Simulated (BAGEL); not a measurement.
# C3H3N (SMILES [H]/N=C/C#C): B3LYP/def2-SVPD (density fitting with cc-pvqz-jkfit)

What is the energy change on altering one bond length of C3H3N at B3LYP/def2-SVPD (density fitting with cc-pvqz-jkfit)? 

The results are computed with BAGEL 1.2.2.

1 further run of the same task is left out (set aside as unsound or not needed).

## 1. The structure to begin with

C3H3N: 7 atoms, total charge 0, spin state singlet. As SMILES, `[H]/N=C/C#C`. The shape is that of a PBE0-D4/def2-TZVP optimisation.

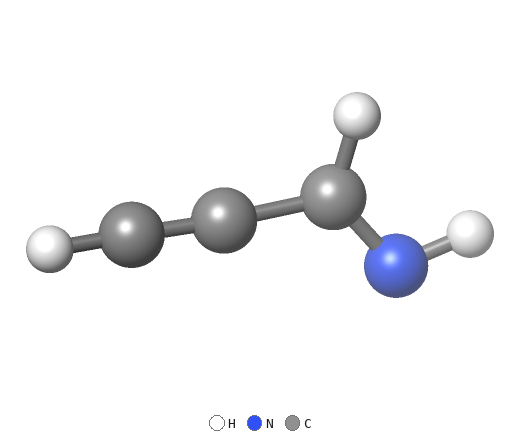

Viewed from a chosen angle; hydrogen white, nitrogen blue, carbon grey.

## 2. The energy at B3LYP/def2-SVPD (density fitting with cc-pvqz-jkfit)

File input.json:

```json
{ "bagel": [

{
  "title": "molecule",
  "basis": "def2-svpd.json",
  "df_basis": "cc-pvqz-jkfit",
  "angstrom": "true",
  "geometry": [
    { "atom": "H", "xyz": [    0.841710,   -2.014980,    1.203370 ] },
    { "atom": "N", "xyz": [    0.102900,   -1.529480,    0.695820 ] },
    { "atom": "C", "xyz": [    0.496610,   -0.371020,    0.360310 ] },
    { "atom": "C", "xyz": [   -0.343680,    0.528040,   -0.365300 ] },
    { "atom": "C", "xyz": [   -0.996310,    1.332180,   -0.974190 ] },
    { "atom": "H", "xyz": [    1.491240,    0.025700,    0.594490 ] },
    { "atom": "H", "xyz": [   -1.592480,    2.029580,   -1.514510 ] }
  ]
},
{
  "title": "ks",
  "xc_func": "b3lyp",
  "charge": 0
},
{
  "title": "print",
  "file": "orbitals.molden",
  "orbitals": "true"
}

]}
```

The basis set def2-SVPD is read from a file made from the Basis Set Exchange's data (not shown).

Launch:

```sh
$ BAGEL_NUM_THREADS=1 BAGEL input.json > input.out
```

What it wrote:

```text
* using 1 threads per process

  ===============================================================
  ===============================================================

  *** Geometry ***

  { "atom" : "H", "xyz" : [      1.590601,     -3.807760,      2.274040 ] },
  { "atom" : "N", "xyz" : [      0.194453,     -2.890298,      1.314909 ] },
  { "atom" : "C", "xyz" : [      0.938457,     -0.701126,      0.680887 ] },
  { "atom" : "C", "xyz" : [     -0.649461,      0.997851,     -0.690317 ] },
  { "atom" : "C", "xyz" : [     -1.882753,      2.517455,     -1.840952 ] },
  { "atom" : "H", "xyz" : [      2.818035,      0.048566,      1.123423 ] },
  { "atom" : "H", "xyz" : [     -3.009351,      3.835350,     -2.862009 ] },

  Number of auxiliary basis functions:      577

  Since a DF basis is specified, we compute 2- and 3-index integrals:
    o Being stored without compression. Storage requirement is 0.050 GB

  Number of basis functions:      104
  Number of electrons      :       28

    * METHOD: MOLECULE                             0.34

  *** Kohn-Sham DFT ***

    * Removing 11206 points whose weight is below 1.00e-10
    * Grid points: 93136

  === Nuclear Repulsion ===
    90.4536800953

       - DIIS with orbital gradients will be used.

  === KS iteration (b3lyp / def2-svpd.json) ===
      0       -144.94764318          0.12023802           0.35
      1       -114.51119186          0.13416359           0.34
      2       -130.24456108          0.15449839           0.34
      3       -161.13569196          0.08562250           0.34
      4       -165.49993217          0.07881683           0.35
      5       -170.08199450          0.03212364           0.35
      6       -170.51884787          0.01851718           0.35
      7       -170.46681718          0.02010714           0.34
      8       -170.54934955          0.01511005           0.35
      9       -170.53860859          0.01619070           0.35
     10       -170.65945189          0.00158447           0.34
     11       -170.66054723          0.00049568           0.34
     12       -170.66064151          0.00010696           0.34
     13       -170.66064603          0.00001690           0.35
     14       -170.66064614          0.00000493           0.35
     15       -170.66064616          0.00000135           0.35
     16       -170.66064616          0.00000077           0.34
     17       -170.66064616          0.00000058           0.34
     18       -170.66064616          0.00000010           0.35
     19       -170.66064616          0.00000006           0.35
     20       -170.66064616          0.00000002           0.35
     21       -170.66064616          0.00000001           0.35
    * SCF iteration converged.

    * Permanent dipole moment:
           (   -0.581433,    -0.507190,    -0.019163) a.u.

    * METHOD: KS                                   8.02

    * METHOD: PRINT                                0.01

  ===============================================================
```

It took 8.7 s on 1 thread of Arm Neoverse V2, shared host; peak memory 0.46 GiB.

## 3. The distorted shape, same level

File input.json:

```json
{ "bagel" : [

{
  "title" : "molecule",
  "basis" : "def2-svpd.json",
  "df_basis" : "cc-pvqz-jkfit",
  "angstrom" : true,
  "geometry" : [
    { "atom" : "H", "xyz" : [       0.931145,      -2.119601,       1.284426 ] },
    { "atom" : "N", "xyz" : [       0.192335,      -1.634101,       0.776876 ] },
    { "atom" : "C", "xyz" : [       0.586045,      -0.475641,       0.441366 ] },
    { "atom" : "C", "xyz" : [      -0.254245,       0.423419,      -0.284244 ] },
    { "atom" : "C", "xyz" : [      -0.906875,       1.227559,      -0.893134 ] },
    { "atom" : "H", "xyz" : [       1.580675,      -0.078921,       0.675546 ] },
    { "atom" : "H", "xyz" : [      -1.592480,       2.029580,      -1.514510 ] }
  ]
},

{
  "title" : "ks",
  "xc_func" : "b3lyp",
  "charge" : 0
},

{
  "title" : "print",
  "file" : "orbitals.molden",
  "orbitals" : true
}

]}
```

The basis set def2-SVPD is read from a file made from the Basis Set Exchange's data (not shown).

Launch:

```sh
$ BAGEL_NUM_THREADS=1 BAGEL input.json > input.out
```

What it wrote:

```text
* using 1 threads per process

  ===============================================================
  ===============================================================

  *** Geometry ***

  { "atom" : "H", "xyz" : [      1.759609,     -4.005465,      2.427213 ] },
  { "atom" : "N", "xyz" : [      0.363460,     -3.088003,      1.468083 ] },
  { "atom" : "C", "xyz" : [      1.107465,     -0.898831,      0.834061 ] },
  { "atom" : "C", "xyz" : [     -0.480453,      0.800146,     -0.537143 ] },
  { "atom" : "C", "xyz" : [     -1.713745,      2.319750,     -1.687779 ] },
  { "atom" : "H", "xyz" : [      2.987043,     -0.149139,      1.276597 ] },
  { "atom" : "H", "xyz" : [     -3.009351,      3.835350,     -2.862009 ] },

  Number of auxiliary basis functions:      577

  Since a DF basis is specified, we compute 2- and 3-index integrals:
    o Being stored without compression. Storage requirement is 0.050 GB

  Number of basis functions:      104
  Number of electrons      :       28

    * METHOD: MOLECULE                             0.33

  *** Kohn-Sham DFT ***

    * Removing 11026 points whose weight is below 1.00e-10
    * Grid points: 93316

  === Nuclear Repulsion ===
    89.9023631895

       - DIIS with orbital gradients will be used.

  === KS iteration (b3lyp / def2-svpd.json) ===
      0       -145.12666873          0.11975129           0.36
      1       -115.03277080          0.13034315           0.35
      2       -130.64389629          0.15486848           0.35
      3       -161.19424416          0.08639524           0.34
      4       -163.80694364          0.08326019           0.35
      5       -170.27955176          0.02547786           0.35
      6       -170.50612924          0.01710013           0.35
      7       -170.64053888          0.00425526           0.35
      8       -170.63420003          0.00529223           0.35
      9       -170.63909783          0.00457824           0.35
     10       -170.64775355          0.00049025           0.35
     11       -170.64785600          0.00008392           0.35
     12       -170.64785906          0.00002173           0.35
     13       -170.64785924          0.00000733           0.35
     14       -170.64785924          0.00000651           0.35
     15       -170.64785926          0.00000302           0.35
     16       -170.64785926          0.00000142           0.35
     17       -170.64785926          0.00000031           0.35
     18       -170.64785926          0.00000014           0.35
     19       -170.64785926          0.00000002           0.35
     20       -170.64785926          0.00000001           0.35
     21       -170.64785926          0.00000001           0.35
    * SCF iteration converged.

    * Permanent dipole moment:
           (   -0.540898,    -0.556631,     0.018440) a.u.

    * METHOD: KS                                   8.08

    * METHOD: PRINT                                0.01

  ===============================================================
```

Wall time 8.7 s (1 thread of Arm Neoverse V2, shared host); peak memory 0.46 GiB.

## 4. What came out

At B3LYP/def2-SVPD (density fitting with cc-pvqz-jkfit):

```
                                                         quantity          value
                                        first shape: total energy  -170.66065 Eh
                                       first shape: dipole moment         1.96 D
                                         first shape: HOMO energy       -7.91 eV
                                         first shape: LUMO energy       -1.78 eV
                                       first shape: HOMO–LUMO gap        6.12 eV
                                    distorted shape: total energy  -170.64786 Eh
                                   distorted shape: dipole moment         1.97 D
                                     distorted shape: HOMO energy       -7.88 eV
                                     distorted shape: LUMO energy       -1.75 eV
                                   distorted shape: HOMO–LUMO gap        6.14 eV
energy change with the C5–H7 bond stretched from 1.065 to 1.224 Å       0.348 eV
```

With the C5–H7 bond stretched from 1.065 to 1.224 Å the energy rises by 0.35 eV (8.0 kcal/mol). The first shape isn't relaxed at this level, so the change isn't measured from a minimum.
